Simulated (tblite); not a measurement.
**Run report: CH8NPSi2, geometry relaxation (part 1 of 2)**

The run: geometry relaxation of CH8NPSi2, multiplicity 3. Method and program: GFN2-xTB geometry optimisation, gas phase (tblite 0.8.0).

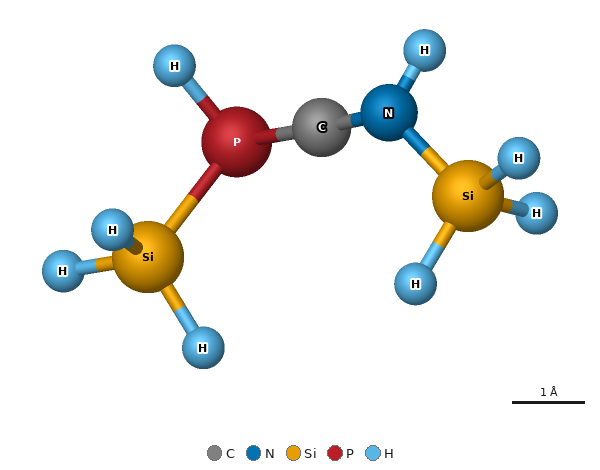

**Figure 1.** The input geometry (ball-and-stick view, seen at a tilt).

**Input**
```
{"job": {"kind": "relax", "xc": "GFN2-xTB", "basis": "xTB"}, "charge": 0, "multiplicity": 3}
C     -0.178256    -0.917345    -0.360528
N     -1.423961    -0.792499     0.348088
Si    -2.476480     0.519965     0.160886
P      1.399463    -1.143997    -1.284565
Si     2.532241     0.582633    -0.500116
H     -1.968099    -1.650693     0.265081
H     -3.581538     0.355152     1.137389
H     -3.021452     0.505426    -1.216177
H     -1.726321     1.772415     0.430373
H      1.993264    -2.132671    -0.455853
H      3.946697     0.489080    -0.945311
H      2.537126     0.555034     1.010413
H      1.936882     1.869923    -0.985844
```

The first line tells a small driver script what to run in tblite; the rest is the geometry in Å.

Run on 1 CPU thread, shared host.

Launched with:
```bash
OMP_NUM_THREADS=1 python <driver script> task.json out
```

**Output**
```
step      E/eV     max force
  0    -407.11879    4.192
  1    -407.54026    2.883
  2    -407.79575    1.142
  3    -407.83960    1.004
  4    -407.97190    1.718
  5    -408.03146    1.109
  6    -408.18555    0.653
  7    -408.21269    0.512
  8    -408.23266    0.554
  9    -408.24920    0.343
 10    -408.26128    0.267
 11    -408.26887    0.261
 12    -408.27756    0.318
 13    -408.28425    0.200
 14    -408.28773    0.128
 15    -408.29048    0.144
 16    -408.29347    0.131
 17    -408.29645    0.168
 18    -408.29917    0.152
 19    -408.30137    0.125
 20    -408.30330    0.154
 21    -408.30520    0.140
 22    -408.30708    0.121
 23    -408.30873    0.100
 24    -408.30996    0.079
 25    -408.31091    0.078
 26    -408.31190    0.091
 27    -408.31325    0.107
 28    -408.31509    0.143
 29    -408.31713    0.127
 30    -408.31883    0.120
 31    -408.32010    0.097
 32    -408.32112    0.080
 33    -408.32209    0.087
 34    -408.32300    0.100
 35    -408.32378    0.114
 36    -408.32453    0.102
 37    -408.32535    0.074
 38    -408.32615    0.069
 39    -408.32658    0.055
 40    -408.32698    0.047
 41    -408.32748    0.062
 42    -408.32833    0.108
 43    -408.32980    0.175
 44    -408.33186    0.212
 45    -408.33368    0.173
 46    -408.33496    0.101
 47    -408.33603    0.091
 48    -408.33716    0.141
 49    -408.33884    0.184
 50    -408.34114    0.200
 51    -408.34365    0.165
 52    -408.34559    0.114
 53    -408.34642    0.136
 54    -408.34754    0.093
 55    -408.34903    0.119
 56    -408.35294    0.152
 57    -408.35715    0.155
 58    -408.36075    0.153
 59    -408.36271    0.092
 60    -408.36437    0.110
 61    -408.36725    0.102
 62    -408.37355    0.155
 63    -408.37980    0.239
 64    -408.37999    0.293
 65    -408.38570    0.284
 66    -408.38550    0.321
 67    -408.38793    0.054
 68    -408.38846    0.058
 69    -408.38900    0.042
 70    -408.38932    0.040
 71    -408.38958    0.044
 72    -408.38998    0.052
 73    -408.39037    0.051
 74    -408.39075    0.047
 75    -408.39107    0.055
 76    -408.39129    0.049
 77    -408.39145    0.042
 78    -408.39158    0.026
 79    -408.39171    0.027
 80    -408.39187    0.036
 81    -408.39210    0.053
 82    -408.39239    0.058
 83    -408.39267    0.041
 84    -408.39288    0.035
 85    -408.39305    0.036
 86    -408.39323    0.046
 87    -408.39353    0.050
 88    -408.39400    0.059
 89    -408.39468    0.070
 90    -408.39554    0.085
 91    -408.39662    0.099
 92    -408.39804    0.105
 93    -408.39945    0.113
 94    -408.40013    0.130
 95    -408.40180    0.086
 96    -408.40267    0.102
 97    -408.40359    0.094
 98    -408.40433    0.075
 99    -408.40542    0.091
100    -408.40642    0.094
101    -408.40701    0.056
102    -408.40744    0.042
103    -408.40772    0.044
104    -408.40804    0.049
105    -408.40849    0.050
106    -408.40873    0.039
107    -408.40894    0.032
108    -408.40913    0.047
109    -408.40942    0.054
110    -408.40983    0.060
111    -408.41026    0.044
112    -408.41040    0.054
113    -408.41055    0.041
114    -408.41070    0.029
115    -408.41076    0.017
116    -408.41084    0.016
117    -408.41092    0.017
118    -408.41100    0.023
119    -408.41109    0.024
120    -408.41117    0.021
121    -408.41123    0.024
122    -408.41129    0.016
123    -408.41133    0.014
124    -408.41136    0.013
125    -408.41139    0.015
126    -408.41146    0.016
127    -408.41152    0.017
128    -408.41158    0.019
129    -408.41166    0.023
130    -408.41175    0.021
131    -408.41185    0.019
132    -408.41194    0.022
133    -408.41201    0.025
134    -408.41212    0.039
135    -408.41230    0.053
136    -408.41255    0.062
137    -408.41273    0.057
138    -408.41309    0.042
139    -408.41331    0.033
140    -408.41348    0.034
141    -408.41365    0.037
142    -408.41392    0.036
143    -408.41425    0.034
144    -408.41462    0.035
145    -408.41463    0.060
146    -408.41506    0.041
147    -408.41518    0.032
148    -408.41538    0.023
149    -408.41547    0.023
150    -408.41557    0.026
151    -408.41567    0.020
152    -408.41576    0.018
153    -408.41582    0.014
154    -408.41586    0.012
155    -408.41588    0.010
156    -408.41590    0.008
157    -408.41591    0.009
158    -408.41594    0.010
159    -408.41597    0.012
160    -408.41599    0.017
161    -408.41602    0.018
162    -408.41604    0.014
163    -408.41605    0.008
164    -408.41606    0.008
```

**Trajectory as extended XYZ (Å, eV, eV/Å), 29 frames, from step=0 to step=164**
```
13
Properties=species:S:1:pos:R:3:forces:R:3 step=0 energy=-407.11879
C    -0.1783   -0.9173   -0.3605    0.4030  -0.0940   0.5790
N    -1.4240   -0.7925    0.3481    3.3270  -1.6890  -1.9090
Si   -2.4765    0.5200    0.1609   -1.0930   1.9060  -0.2140
P     1.3995   -1.1440   -1.2846   -3.5310  -0.1590   1.1160
Si    2.5322    0.5826   -0.5001    0.4800   0.8660   0.8650
H    -1.9681   -1.6507    0.2651    0.3510  -0.1990   0.1780
H    -3.5815    0.3552    1.1374    0.3730  -0.1290  -0.2220
H    -3.0215    0.5054   -1.2162   -0.0150   0.1840   0.1810
H    -1.7263    1.7724    0.4304   -0.1460  -0.3990  -0.1040
H     1.9933   -2.1327   -0.4559    0.0110   0.2000   0.0230
H     3.9467    0.4891   -0.9453   -0.3380   0.0010   0.0390
H     2.5371    0.5550    1.0104   -0.0050   0.1020  -0.6920
H     1.9369    1.8699   -0.9858    0.1830  -0.5900   0.1620
13
Properties=species:S:1:pos:R:3:forces:R:3 step=6 energy=-408.18555
C    -0.0869   -0.9464   -0.0634    0.3180   0.2540   0.3360
N    -1.4005   -0.8037    0.1022    0.1580  -0.4610   0.0260
Si   -2.4607    0.5684    0.1077   -0.0260  -0.0220  -0.1110
P     1.1319   -1.1288   -1.2358    0.5420   0.1130   0.3480
Si    2.5215    0.5672   -0.4781   -0.1800  -0.1080  -0.0850
H    -1.8155   -1.7120    0.2663   -0.4130  -0.0050   0.0040
H    -3.4775    0.2859    1.1034   -0.1090  -0.1080   0.1870
H    -3.0569    0.5813   -1.2168   -0.1600   0.1940  -0.2760
H    -1.7010    1.7601    0.4200    0.1600   0.1340   0.0010
H     1.9306   -2.0370   -0.4701   -0.1570   0.0510  -0.2910
H     3.9017    0.4717   -0.9549   -0.0340  -0.1250  -0.0520
H     2.5376    0.5913    0.9885   -0.0180  -0.0260  -0.0470
H     1.9454    1.8144   -0.9650   -0.0810   0.1080  -0.0410
13
Properties=species:S:1:pos:R:3:forces:R:3 step=12 energy=-408.27756
C    -0.0498   -0.9046    0.0426   -0.0880  -0.0360   0.0480
N    -1.3871   -0.8380    0.0889    0.0650   0.0330   0.1250
Si   -2.4451    0.5440    0.0817   -0.2160   0.2320  -0.0190
P     1.1500   -1.0864   -1.1773    0.0360  -0.1090   0.0840
Si    2.5095    0.5802   -0.4818   -0.0440   0.0140   0.0280
H    -1.8586   -1.7213    0.2526    0.0360  -0.0910  -0.0910
H    -3.4578    0.2578    1.1095    0.0930  -0.0210  -0.0990
H    -3.0798    0.6353   -1.2457    0.0780   0.0330   0.1060
H    -1.6797    1.7497    0.4069    0.0020  -0.1550  -0.0620
H     1.9299   -2.0549   -0.5086    0.0110   0.0200  -0.0940
H     3.8759    0.4354   -0.9704    0.0580  -0.0740  -0.0920
H     2.5341    0.5923    0.9769    0.0210   0.0430   0.1170
H     1.9282    1.8231   -0.9714   -0.0530   0.1130  -0.0510
13
Properties=species:S:1:pos:R:3:forces:R:3 step=18 energy=-408.29917
C    -0.0539   -0.9090    0.0932    0.0270  -0.0260   0.0390
N    -1.3897   -0.8319    0.1348   -0.0180  -0.0420   0.0370
Si   -2.4565    0.5500    0.0717    0.0480  -0.0230   0.0470
P     1.1379   -1.0842   -1.1354   -0.0170   0.1060  -0.1080
Si    2.5013    0.5982   -0.4710    0.0070   0.0050   0.0130
H    -1.8524   -1.7342    0.2030   -0.0480   0.0240  -0.0640
H    -3.4510    0.2351    1.0996   -0.0300   0.0290  -0.0530
H    -3.0776    0.6719   -1.2542    0.0360  -0.0100   0.0400
H    -1.6493    1.7233    0.3872    0.0030  -0.0280  -0.0080
H     1.9446   -2.0659   -0.5372    0.0240  -0.0210   0.0800
H     3.8569    0.3983   -1.0020   -0.1190   0.0080   0.0150
H     2.5446    0.6171    0.9969    0.0350   0.0680  -0.0810
H     1.9145    1.8438   -0.9828    0.0520  -0.0910   0.0430
13
Properties=species:S:1:pos:R:3:forces:R:3 step=24 energy=-408.30996
C    -0.0527   -0.9292    0.1186   -0.0430  -0.0220   0.0060
N    -1.3870   -0.8427    0.1759   -0.0290  -0.0390  -0.0570
Si   -2.4456    0.5449    0.0828    0.0510  -0.0320   0.0160
P     1.1275   -1.0727   -1.1275   -0.0430  -0.0140   0.0320
Si    2.4890    0.5972   -0.4625    0.0240   0.0340  -0.0170
H    -1.8671   -1.7385    0.1439   -0.0160   0.0030  -0.0120
H    -3.4705    0.2368    1.0767   -0.0350   0.0190   0.0280
H    -3.0561    0.6814   -1.2425    0.0170  -0.0250  -0.0520
H    -1.6225    1.7061    0.3799    0.0380   0.0360   0.0590
H     1.9444   -2.0532   -0.5350    0.0060  -0.0090   0.0150
H     3.8196    0.3785   -1.0236    0.0520  -0.0190  -0.0250
H     2.5697    0.6648    0.9961    0.0180   0.0130   0.0300
H     1.9209    1.8390   -0.9790   -0.0390   0.0550  -0.0240
13
Properties=species:S:1:pos:R:3:forces:R:3 step=30 energy=-408.31883
C    -0.0740   -0.9712    0.1447   -0.0270  -0.0480  -0.0290
N    -1.4094   -0.8745    0.1743    0.0040   0.0370  -0.0080
Si   -2.4255    0.5440    0.1012   -0.0590   0.0170  -0.0410
P     1.1128   -1.0640   -1.0996    0.0640  -0.0020   0.1010
Si    2.4924    0.6207   -0.4664   -0.0420  -0.0340  -0.0050
H    -1.9076   -1.7554    0.0804    0.0130  -0.0090   0.0030
H    -3.4973    0.2633    1.0595    0.0570   0.0250   0.0120
H    -3.0052    0.6659   -1.2430    0.0350   0.0380  -0.0030
H    -1.5846    1.6940    0.4184   -0.0290  -0.0770   0.0350
H     1.9442   -2.0429   -0.5181   -0.0150   0.0470  -0.0100
H     3.8085    0.3538   -1.0542   -0.0470   0.0430   0.0160
H     2.6076    0.7191    0.9938    0.0100  -0.0020  -0.0680
H     1.9076    1.8596   -0.9872    0.0340  -0.0330  -0.0030
13
Properties=species:S:1:pos:R:3:forces:R:3 step=36 energy=-408.32453
C    -0.0963   -1.0160    0.1717    0.0640   0.0140   0.0100
N    -1.4285   -0.8937    0.1685   -0.0550  -0.0330   0.0120
Si   -2.4210    0.5398    0.0995   -0.0240   0.0230  -0.0030
P     1.1035   -1.0584   -1.0592    0.0110  -0.0500  -0.0880
Si    2.4819    0.6301   -0.4695    0.0190   0.0350   0.0200
H    -1.9302   -1.7661    0.0313   -0.0420  -0.0160   0.0050
H    -3.4991    0.2859    1.0561    0.0140  -0.0050  -0.0150
H    -2.9616    0.6814   -1.2579    0.0050   0.0470   0.0120
H    -1.5602    1.6587    0.4601   -0.0010  -0.0130   0.0120
H     1.9496   -2.0273   -0.4999    0.0240  -0.0140   0.0550
H     3.7834    0.3484   -1.0776   -0.0130   0.0240  -0.0080
H     2.6415    0.7625    0.9803   -0.0010  -0.0030   0.0070
H     1.9066    1.8670   -0.9996   -0.0030  -0.0090  -0.0200
13
Properties=species:S:1:pos:R:3:forces:R:3 step=42 energy=-408.32833
C    -0.1042   -1.0311    0.1559   -0.0750  -0.0010  -0.0100
N    -1.4397   -0.9060    0.1531    0.0230  -0.0760  -0.0200
Si   -2.4198    0.5390    0.0964    0.0420  -0.0130   0.0330
P     1.1130   -1.0805   -1.0600   -0.0270   0.0400   0.0030
Si    2.4759    0.6341   -0.4739    0.0090  -0.0180  -0.0090
H    -1.9545   -1.7769    0.0314    0.0700   0.0820   0.0050
H    -3.4953    0.2963    1.0560   -0.0330  -0.0390  -0.0250
H    -2.9419    0.7123   -1.2629   -0.0120   0.0390   0.0050
H    -1.5569    1.6410    0.4954    0.0400   0.0240  -0.0060
H     1.9604   -2.0218   -0.4599    0.0300  -0.0380   0.0480
H     3.7795    0.3725   -1.0856   -0.0030  -0.0060  -0.0120
H     2.6489    0.7680    0.9748   -0.0270   0.0030  -0.0080
H     1.9041    1.8656   -1.0169   -0.0380   0.0040  -0.0030
13
Properties=species:S:1:pos:R:3:forces:R:3 step=48 energy=-408.33716
C    -0.1350   -1.0884    0.1645    0.0630  -0.0050   0.0030
N    -1.4669   -0.9472    0.1315    0.0690   0.1210  -0.0200
Si   -2.3848    0.5400    0.1098   -0.0060   0.0170  -0.0010
P     1.1218   -1.1154   -1.0066    0.0190  -0.0450   0.0140
Si    2.4521    0.6504   -0.4872   -0.0320  -0.0020  -0.0390
H    -1.9888   -1.8015   -0.0344   -0.0350  -0.0100  -0.0220
H    -3.5122    0.2730    0.9995   -0.0140  -0.0080   0.0270
H    -2.8759    0.8406   -1.2399    0.0300  -0.0170  -0.0250
H    -1.4803    1.5900    0.5648   -0.0110  -0.0450   0.0360
H     1.9862   -2.0078   -0.3480   -0.0380   0.0150   0.0040
H     3.7319    0.3889   -1.1441    0.0310  -0.0190   0.0100
H     2.6627    0.8295    0.9513   -0.0190   0.0070  -0.0080
H     1.8587    1.8603   -1.0572   -0.0570  -0.0090   0.0190
13
Properties=species:S:1:pos:R:3:forces:R:3 step=54 energy=-408.34754
C    -0.1531   -1.1581    0.1490    0.0100   0.0860   0.0030
N    -1.4733   -0.9568    0.0551   -0.0580  -0.0600   0.0400
Si   -2.3505    0.5504    0.1263    0.0180   0.0210  -0.0060
P     1.1591   -1.1951   -0.9537    0.0050  -0.0280  -0.0020
Si    2.4135    0.6610   -0.5343    0.0040  -0.0160   0.0250
H    -2.0344   -1.7904   -0.1013    0.0570   0.0310  -0.0670
H    -3.5287    0.2478    0.9411    0.0410   0.0140  -0.0170
H    -2.7606    0.9908   -1.2135    0.0200  -0.0340   0.0000
H    -1.4071    1.4970    0.7040   -0.0280   0.0500   0.0630
H     2.0032   -1.9891   -0.1672    0.0350  -0.0220  -0.0190
H     3.6997    0.4236   -1.1961   -0.0530   0.0100   0.0090
H     2.6502    0.8930    0.8942   -0.0230   0.0020  -0.0140
H     1.7514    1.8383   -1.0997   -0.0290  -0.0540  -0.0150
13
Properties=species:S:1:pos:R:3:forces:R:3 step=60 energy=-408.36437
C    -0.1462   -1.1467    0.1632   -0.0260  -0.0750   0.0350
N    -1.4618   -0.9458    0.0275    0.0630   0.0090  -0.0100
Si   -2.2995    0.5792    0.1486   -0.0090  -0.0300   0.0250
P     1.1888   -1.2808   -0.8986    0.0500   0.0380   0.0480
Si    2.3533    0.6440   -0.5712    0.0050   0.0020   0.0150
H    -2.0172   -1.7488   -0.2495    0.0280  -0.0380  -0.0310
H    -3.5191    0.2215    0.8724   -0.0230   0.0650   0.0040
H    -2.6298    1.0867   -1.1904    0.0470   0.0390   0.0570
H    -1.3698    1.4405    0.8730   -0.0960   0.0380  -0.0370
H     2.0327   -1.9977   -0.0342   -0.0250  -0.0090  -0.0370
H     3.6375    0.4350   -1.2379    0.0020   0.0540  -0.0450
H     2.6058    0.9629    0.8353   -0.0160  -0.0390   0.0530
H     1.5949    1.7625   -1.1343    0.0000  -0.0540  -0.0780
13
Properties=species:S:1:pos:R:3:forces:R:3 step=66 energy=-408.38550
C    -0.1516   -1.2302    0.1866    0.0490  -0.0390   0.0950
N    -1.4384   -0.9531   -0.0403   -0.1780  -0.2260  -0.1430
Si   -2.2267    0.5839    0.1924   -0.0890   0.0060  -0.0030
P     1.2482   -1.3779   -0.7818   -0.0370   0.0320  -0.0680
Si    2.2779    0.6347   -0.6082    0.0180   0.0200  -0.0200
H    -1.9919   -1.6994   -0.4689    0.1250   0.1940   0.1150
H    -3.5299    0.2449    0.7579   -0.0340  -0.0230  -0.0050
H    -2.3837    1.2791   -1.0854    0.0010   0.0360  -0.0770
H    -1.3762    1.3443    1.0900    0.0680   0.0490   0.0860
H     2.0548   -1.9939    0.1752    0.0480  -0.0560   0.0370
H     3.5352    0.5096   -1.3386    0.0600   0.0260  -0.0310
H     2.5529    1.0524    0.7677   -0.0240  -0.0040   0.0180
H     1.3989    1.6182   -1.2429   -0.0070  -0.0140  -0.0050
```

Timing: the GFN2-xTB geometry optimisation behind this (13 atoms in its input) needed 4.5 s on one thread of Arm Neoverse V1. The machine was shared, so the time is rough.
